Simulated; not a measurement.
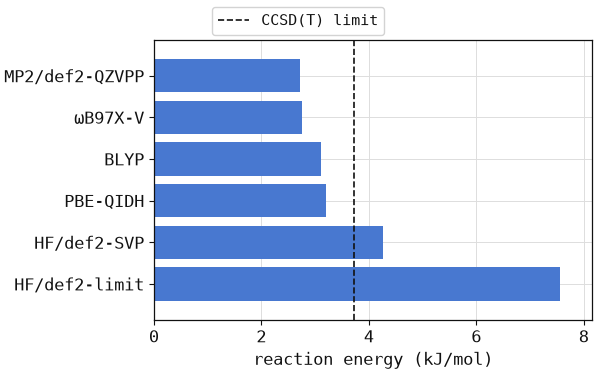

Electronic reaction energy of CH₆BFO₂Si (FCOBO[SiH3]) + CH₅BO₂ (BOCO) → CH₇BO₂Si (BOCO[SiH3]) + CH₄BFO₂ (OBOCF) (SMILES in brackets) at several levels (functionals in def2-TZVPP unless a basis is named), isolated molecules at PBE0-D4 triple-zeta geometries, minima by their frequencies, no zero-point or thermal terms. The line is frozen-core CCSD(T) at the basis limit (MP2 extrapolated from triple and quadruple zeta, plus CCSD(T) less MP2 in a smaller set). PBE-QIDH holds a correlation term that converges slowly with the basis, so part of the distance to the limit is basis error. No dispersion term is added to BLYP and PBE-QIDH. The distance of MP2/def2-QZVPP and HF/def2-SVP to the limit includes basis error.

> Which level comes closest to the line (CCSD(T) limit), and which misses most?

Closest HF/def2-SVP (4.3 kJ/mol) and PBE-QIDH (3.2 kJ/mol), against 3.7 kJ/mol; farthest HF/def2-limit (7.6 kJ/mol).

> Give the values.

| level | kJ/mol | less CCSD(T) limit |
| --- | --- | --- |
| MP2/def2-QZVPP | 2.7 | −1.0 |
| ωB97X-V | 2.8 | −1.0 |
| BLYP | 3.1 | −0.6 |
| PBE-QIDH | 3.2 | −0.5 |
| HF/def2-SVP | 4.3 | 0.5 |
| HF/def2-limit | 7.6 | 3.8 |
| CCSD(T) limit | 3.7 | 0.0 |

Note: one conformer of each flexible molecule.
